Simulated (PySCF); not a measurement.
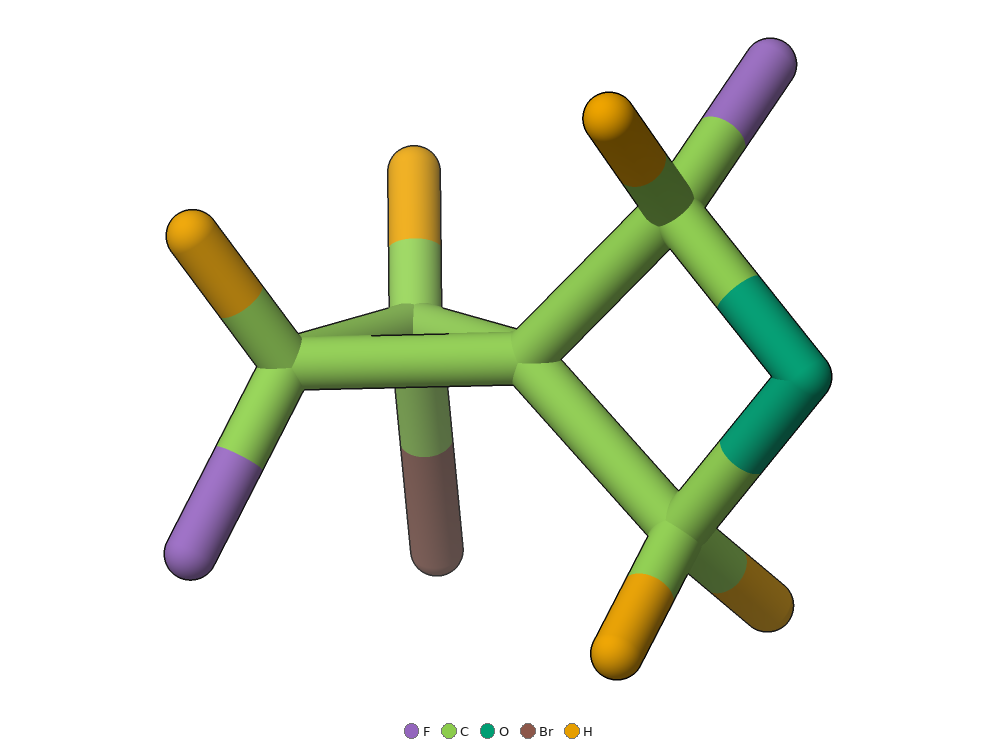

The geometry was computed by an optimisation with GFN2-xTB. No frequency run is at hand to confirm it as a minimum. Properties computed with B3LYP/def2-SVPD, gas phase (PySCF 2.14.0). Excitations: vertical, linear response.

What does the calculation give?

The species is C₅H₅BrF₂O (`F[C@@H]1OC[C@@]12[C@H](F)[C@@H]2Br`).
- dipole moment: 1.85 D
- HOMO energy (Kohn–Sham orbital): −7.87 eV
- LUMO energy (Kohn–Sham orbital): −1.16 eV
- HOMO–LUMO gap: 6.71 eV
- mean static polarisability: 81.3 bohr³
- lowest vertical singlet excitation: 5.54 eV
- its oscillator strength: 0.005

The geometry is semi-empirical. Around Br such bond lengths and angles can be off by a tenth of an ångström or more and by several degrees, and values that hang on the shape move with them.

Timing: the TDDFT B3LYP/def2-SVPD run behind this (14 atoms in its input) took 2.2 min of wall time on one thread of Arm Neoverse N1, with a peak memory of 0.98 GiB. The host was shared with other jobs, which can slow a run.
